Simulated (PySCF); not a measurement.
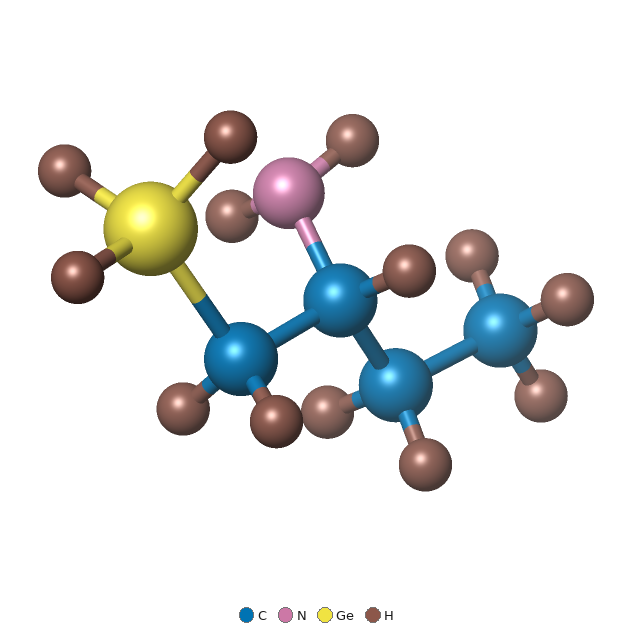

The geometry was computed by an optimisation with GFN2-xTB. No frequency run is at hand to confirm it as a minimum. Method: CAM-B3LYP/def2-SVPD, gas phase (PySCF 2.14.0). Excitations: vertical, linear response.

> Estimate the dipole moment.

2.61 D.

> Give the HOMO energy (Kohn–Sham orbital) at this level.

−8.57 eV.

> What is the HOMO–LUMO gap?

9.66 eV.

> What is the lowest vertical singlet excitation?

6.58 eV.

The geometry is semi-empirical. Around Ge such bond lengths and angles can be off by a tenth of an ångström or more and by several degrees, and values that hang on the shape move with them.

Run time: the TDDFT CAM-B3LYP/def2-SVPD run behind this (19 atoms in its input) took 2.9 min of wall time on one thread of AMD EPYC, with a peak memory of 1.2 GiB. The host was shared with other jobs.
